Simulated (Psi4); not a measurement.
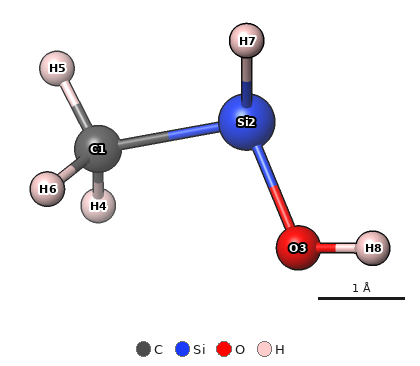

Figure 1. The structure (ball-and-stick view, seen at a tilt; atoms are numbered from 1 in the order of the input).

# Single-point calculation of CH₅OSi

- system: CH₅OSi, multiplicity 2, SMILES C[SiH]O
- method: r2SCAN/aug-cc-pVDZ, UKS (Psi4 1.11)

The geometry comes from this level: PBE0-D4/def2-TZVP.

### The input (calc.inp)
```
memory 1.6 GB

molecule {
  0 2
  C     -0.688200     0.901800    -0.099400
  Si     0.670300    -0.323400    -0.458400
  O      0.201200    -1.753600     0.234600
  H     -1.628600     0.589000    -0.557100
  H     -0.424700     1.887000    -0.490900
  H     -0.841600     0.986400     0.980700
  H      1.974600     0.132900     0.129400
  H      0.828900    -2.477200     0.205400
  symmetry c1
}

set globals {
  basis aug-cc-pVDZ
  reference uks
  scf_type df
  scf_initial_accelerator ediis
}

E, wfn = energy("r2scan", return_wfn=True)
print_variables()
```

Machine: 1 thread of Intel Xeon @ 2.50GHz (Skylake/Cascade Lake), 16 GiB of memory available, shared host.

Launched with:
```bash
psi4 -i calc.inp -o calc.out -n 1
```

### The program's output
```
Psi4 1.11 release

   => Loading Basis Set <=

    Name: AUG-CC-PVDZ
    Role: ORBITAL
    Keyword: BASIS

         ---------------------------------------------------------
                                   SCF
                              UKS Reference
                        1 Threads,   1525 MiB Core
         ---------------------------------------------------------

  ==> Geometry <==

    Molecular point group: c1
    Full point group: C1

    Geometry (in Angstrom), charge = 0, multiplicity = 2:

       Center              X                  Y                   Z               Mass
    ------------   -----------------  -----------------  -----------------  -----------------
         C           -0.911448315709     1.313987720805     0.064429940112    12.000000000000
         SI           0.447051684291     0.088787720805    -0.294570059888    27.976926534650
         O           -0.022048315709    -1.341412279195     0.398429940112    15.994914619570
         H           -1.851848315709     1.001187720805    -0.393270059888     1.007825032230
         H           -0.647948315709     2.299187720805    -0.327070059888     1.007825032230
         H           -1.064848315709     1.398587720805     1.144529940112     1.007825032230
         H            1.751351684291     0.545087720805     0.293229940112     1.007825032230
         H            0.605651684291    -2.065012279195     0.369229940112     1.007825032230

  Running in c1 symmetry.

  Rotational constants: A =      0.72761  B =      0.23025  C =      0.18602 [cm^-1]
  Rotational constants: A =  21813.31033  B =   6902.66360  C =   5576.85831 [MHz]
  Nuclear repulsion =  108.449811621938380

  Charge       = 0
  Multiplicity = 2
  Electrons    = 33
  Nalpha       = 17
  Nbeta        = 16

  ==> Algorithm <==

  SCF Algorithm Type is DF.
  DIIS enabled.
  MOM disabled.
  Fractional occupation disabled.
  Guess Type is SAD.
  Energy threshold   = 1.00e-06
  Density threshold  = 1.00e-06
  Integral threshold = 1.00e-12

  ==> Primary Basis <==

  Basis Set: AUG-CC-PVDZ
    Blend: AUG-CC-PVDZ
    Number of shells: 54
    Number of basis functions: 118
    Number of Cartesian functions: 124
    Spherical Harmonics?: true
    Max angular momentum: 2

  ==> DFT Potential <==

   => LibXC <=

    Version 7.1.2

   => Composite Functional: R2SCAN <=

    r2SCAN Meta-GGA XC Functional  (0.1021/acs.jpclett.0c02405)

    Deriv               =              1
    GGA                 =           TRUE
    Meta                =           TRUE

    Exchange Hybrid     =          FALSE
    MP2 Hybrid          =          FALSE

   => Exchange Functionals <=

    1.0000   XC_MGGA_X_R2SCAN

   => Correlation Functionals <=

    1.0000   XC_MGGA_C_R2SCAN

   => LibXC Density Thresholds  <==

    XC_MGGA_C_R2SCAN:  1.00E-15
    XC_MGGA_X_R2SCAN:  1.00E-11

   => Molecular Quadrature <=

    Radial Scheme          =       TREUTLER
    Pruning Scheme         =           NONE
    Nuclear Scheme         =       TREUTLER

    Blocking Scheme        =         OCTREE
    BS radius alpha        =              1
    Pruning alpha          =              1
    Radial Points          =             75
    Spherical Points       =            302
    Total Points           =         174836
    Total Blocks           =           1345
    Max Points             =            256
    Max Functions          =            118
    Weights Tolerance      =       1.00E-15

   => Loading Basis Set <=

    Name: (AUG-CC-PVDZ AUX)
    Role: JKFIT
    Keyword: DF_BASIS_SCF

  ==> Integral Setup <==

  DFHelper Memory: AOs need 0.052 GiB; user supplied 0.052 GiB.
  SCF_SUBTYPE=INCORE selected. In-core MEM_DF algorithm will be used.
  Using in-core AOs.

  ==> MemDFJK: Density-Fitted J/K Matrices <==

    J tasked:                   Yes
    K tasked:                    No
    wK tasked:                   No
    Memory [MiB]:                52
    Algorithm:                 Core
    Schwarz Cutoff:           1E-12
    Mask sparsity (%):       0.0000
    Fitting Condition:        1E-10

   => Auxiliary Basis Set <=

  Basis Set: (AUG-CC-PVDZ AUX)
    Blend: AUG-CC-PVDZ-JKFIT
    Number of shells: 156
    Number of basis functions: 460
    Number of Cartesian functions: 527
    Spherical Harmonics?: true
    Max angular momentum: 3

  Cached 50.0% of DFT collocation blocks in 0.688 [GiB].

  Minimum eigenvalue in the overlap matrix is 4.5385698844E-04.
  Reciprocal condition number of the overlap matrix is 4.4723834712E-05.
    Using symmetric orthogonalization.

  ==> Pre-Iterations <==

  SCF Guess: Superposition of Atomic Densities via on-the-fly atomic UHF (no occupation information).

   -------------------------
    Irrep   Nso     Nmo
   -------------------------
     A        118     118
   -------------------------
    Total     118     118
   -------------------------

  ==> Iterations <==

                           Total Energy        Delta E     RMS |[F,P]|

   @DF-UKS iter SAD:  -405.12960499641429   -4.05130e+02   0.00000e+00
   @DF-UKS iter   1:  -405.24092197215293   -1.11317e-01   8.86288e-03 EDIIS/DIIS
   @DF-UKS iter   2:  -404.03408191681376    1.20684e+00   1.54344e-02 EDIIS/DIIS
   @DF-UKS iter   3:  -405.68793663237864   -1.65385e+00   2.97653e-03 EDIIS/DIIS
   @DF-UKS iter   4:  -405.73774882810363   -4.98122e-02   1.31862e-03 EDIIS/DIIS
   @DF-UKS iter   5:  -405.74932733876000   -1.15785e-02   2.01243e-04 EDIIS/DIIS
   @DF-UKS iter   6:  -405.74974229132107   -4.14953e-04   4.31704e-05 DIIS
   @DF-UKS iter   7:  -405.74975691546206   -1.46241e-05   1.05062e-05 DIIS
   @DF-UKS iter   8:  -405.74975805963584   -1.14417e-06   2.79879e-06 DIIS
   @DF-UKS iter   9:  -405.74975815100186   -9.13660e-08   1.07611e-06 DIIS
   @DF-UKS iter  10:  -405.74975816404663   -1.30448e-08   3.07029e-07 DIIS
  Energy and wave function converged.

  ==> Post-Iterations <==

   Electrons on quadrature grid:
      Nalpha   =   17.0000140459 ; deviation = 1.405e-05
      Nbeta    =   16.0000105462 ; deviation = 1.055e-05
      Ntotal   =   33.0000245921 ; deviation = 2.459e-05

   @Spin Contamination Metric:   2.886979244E-03
   @S^2 Expected:                7.500000000E-01
   @S^2 Observed:                7.528869792E-01
   @S   Expected:                5.000000000E-01
   @S   Observed:                5.000000000E-01

    Orbital Energies [Eh]
    ---------------------

    Alpha Occupied:

       1A    -65.866567     2A    -18.983707     3A    -10.035371
       4A     -5.227600     5A     -3.572504     6A     -3.570407
       7A     -3.567885     8A     -0.979548     9A     -0.673943
      10A     -0.519410    11A     -0.428493    12A     -0.383908
      13A     -0.372427    14A     -0.343803    15A     -0.325338
      16A     -0.289681    17A     -0.173107

    Alpha Virtual:

      18A     -0.012866    19A      0.006920    20A      0.027178
      21A      0.042192    22A      0.049162    23A      0.050304
      24A      0.055987    25A      0.075463    26A      0.087125
      27A      0.092359    28A      0.102454    29A      0.111420
      30A      0.112591    31A      0.127868    32A      0.136784
      33A      0.142402    34A      0.144102    35A      0.147433
      36A      0.152361    37A      0.192580    38A      0.199319
      39A      0.210142    40A      0.227972    41A      0.261021
      42A      0.269637    43A      0.284439    44A      0.297142
      45A      0.323371    46A      0.331430    47A      0.344621
      48A      0.357066    49A      0.368577    50A      0.376444
      51A      0.398404    52A      0.406659    53A      0.423551
      54A      0.444410    55A      0.460033    56A      0.464992
      57A      0.484560    58A      0.489752    59A      0.503398
      60A      0.517646    61A      0.541967    62A      0.561713
      63A      0.566567    64A      0.583054    65A      0.602209
      66A      0.632412    67A      0.651107    68A      0.674322
      69A      0.677942    70A      0.710452    71A      0.753858
      72A      0.781627    73A      0.804260    74A      0.821976
      75A      0.854327    76A      0.861847    77A      0.881040
      78A      0.928739    79A      0.943371    80A      0.969822
      81A      1.054923    82A      1.067163    83A      1.114242
      84A      1.157169    85A      1.211979    86A      1.229342
      87A      1.238473    88A      1.302692    89A      1.439410
      90A      1.478251    91A      1.558858    92A      1.594936
      93A      1.657251    94A      1.752932    95A      1.784908
      96A      1.796918    97A      1.848016    98A      1.871862
      99A      1.892538   100A      1.943267   101A      1.959401
     102A      1.972298   103A      2.066028   104A      2.094678
     105A      2.205084   106A      2.224006   107A      2.308341
     108A      2.350575   109A      2.453604   110A      2.583069
     111A      2.635953   112A      2.670010   113A      2.796107
     114A      3.322808   115A      3.329509   116A      3.360710
     117A      3.410147   118A      3.912714

    Beta Occupied:

       1A    -65.863694     2A    -18.980447     3A    -10.034550
       4A     -5.225040     5A     -3.568352     6A     -3.565507
       7A     -3.564687     8A     -0.973856     9A     -0.670825
      10A     -0.513152    11A     -0.414857    12A     -0.378294
      13A     -0.370310    14A     -0.336214    15A     -0.314228
      16A     -0.281795

    Beta Virtual:

      17A     -0.082209    18A     -0.004570    19A      0.015192
      20A      0.036877    21A      0.042161    22A      0.058828
      23A      0.059794    24A      0.065644    25A      0.078263
      26A      0.097567    27A      0.100695    28A      0.109688
      29A      0.116725    30A      0.124006    31A      0.133888
      32A      0.145495    33A      0.147726    34A      0.151469
      35A      0.154839    36A      0.163076    37A      0.196291
      38A      0.199408    39A      0.223157    40A      0.241223
      41A      0.272680    42A      0.280526    43A      0.291204
      44A      0.311019    45A      0.326487    46A      0.339762
      47A      0.356687    48A      0.360977    49A      0.373934
      50A      0.383381    51A      0.402276    52A      0.418900
      53A      0.433792    54A      0.450873    55A      0.467737
      56A      0.476734    57A      0.493384    58A      0.500778
      59A      0.511659    60A      0.526266    61A      0.557268
      62A      0.570673    63A      0.577034    64A      0.592108
      65A      0.619916    66A      0.645217    67A      0.662700
      68A      0.686874    69A      0.691106    70A      0.728277
      71A      0.762133    72A      0.791920    73A      0.814441
      74A      0.837685    75A      0.866305    76A      0.873207
      77A      0.891576    78A      0.933177    79A      0.948993
      80A      0.976197    81A      1.062402    82A      1.080568
      83A      1.124183    84A      1.165673    85A      1.218169
      86A      1.237600    87A      1.247694    88A      1.318683
      89A      1.445590    90A      1.486035    91A      1.564840
      92A      1.602631    93A      1.662250    94A      1.761292
      95A      1.792861    96A      1.803005    97A      1.854793
      98A      1.877294    99A      1.899255   100A      1.948153
     101A      1.963869   102A      1.977615   103A      2.075794
     104A      2.099673   105A      2.210829   106A      2.230546
     107A      2.313368   108A      2.357673   109A      2.465669
     110A      2.586797   111A      2.639531   112A      2.676516
     113A      2.801367   114A      3.335403   115A      3.339951
     116A      3.371458   117A      3.416819   118A      3.917840

    Final Occupation by Irrep:
              A
    DOCC [    16 ]
    SOCC [     1 ]
    NA   [    17 ]
    NB   [    16 ]

  @DF-UKS Final Energy:  -405.74975816404663

   => Energetics <=

    Nuclear Repulsion Energy =            108.4498116219383803
    One-Electron Energy =                -774.4207400280707816
    Two-Electron Energy =                 296.9561367406905674
    DFT Exchange-Correlation Energy =     -36.7349664986047841
    Empirical Dispersion Energy =           0.0000000000000000
    VV10 Nonlocal Energy =                  0.0000000000000000
    Total Energy =                       -405.7497581640466251

  UHF NO Occupations:
  HONO-2 :   15  A 1.9997722
  HONO-1 :   16  A 1.9989979
  HONO-0 :   17  A 1.0000000
  LUNO+0 :   18  A 0.0010021
  LUNO+1 :   19  A 0.0002278
  LUNO+2 :   20  A 0.0001276
  LUNO+3 :   21  A 0.0000398

Computation Completed

Properties will be evaluated at   0.000000,   0.000000,   0.000000 [a0]

Properties computed using the SCF density matrix

 Multipole Moments:

 ------------------------------------------------------------------------------------
     Multipole            Electronic (a.u.)      Nuclear  (a.u.)        Total (a.u.)
 ------------------------------------------------------------------------------------

 L = 1.  Multiply by 2.5417464519 to convert [e a0] to [Debye]
 Dipole X            :          1.2721821           -1.1224868            0.1496953
 Dipole Y            :         -3.0228790            2.9757419           -0.0471372
 Dipole Z            :         -0.9839528            1.0141934            0.0302406
 Magnitude           :                                                    0.1598283

 ------------------------------------------------------------------------------------

	total time  =         39 seconds =       0.65 minutes

  Variable Map:
  ----------------------------------------------------------------------------
  "CURRENT ENERGY"              =>    -405.749758164047
  "CURRENT REFERENCE ENERGY"    =>    -405.749758164047
  "DD SOLVATION ENERGY"         =>       0.000000000000
  "DFT FUNCTIONAL TOTAL ENERGY" =>    -405.749758164047
  "DFT TOTAL ENERGY"            =>    -405.749758164047
  "DFT VV10 ENERGY"             =>       0.000000000000
  "DFT XC ENERGY"               =>     -36.734966498605
  "GRID ELECTRONS ALPHA"        =>      17.000014045901
  "GRID ELECTRONS BETA"         =>      16.000010546216
  "GRID ELECTRONS TOTAL"        =>      33.000024592116
  "NUCLEAR REPULSION ENERGY"    =>     108.449811621938
  "ONE-ELECTRON ENERGY"         =>    -774.420740028071
  "PCM POLARIZATION ENERGY"     =>       0.000000000000
  "PE ENERGY"                   =>       0.000000000000
  "SCF ITERATION ENERGY"        =>    -405.749758164047
  "SCF ITERATIONS"              =>      10.000000000000
  "SCF TOTAL ENERGY"            =>    -405.749758164047
  "TWO-ELECTRON ENERGY"         =>     296.956136740691
  "XC GRID RADIAL POINTS"       =>      75.000000000000
  "XC GRID SPHERICAL POINTS"    =>     302.000000000000
  "XC GRID TOTAL POINTS"        =>  174836.000000000000

  Array Variable Map:
  ----------------------------------------------------------------------------
  "CURRENT DIPOLE"              =>       0.149695290475 ... 0.030240627897 1 by 3
  "SCF DIPOLE"                  =>       0.149695290475 ... 0.030240627897 1 by 3
  "SCF TOTAL ENERGIES"          =>    -405.129604996414 ... -405.749758164047 1 by 11

    Psi4 run time: 0:00:39.52
```

### Summary

```csv
quantity,value
outcome,converged
total energy,−405.749758 hartree
basis functions,118
⟨S²⟩,0.753
dipole moment,0.41 D
wall time,41 s
peak memory,1 GiB
```
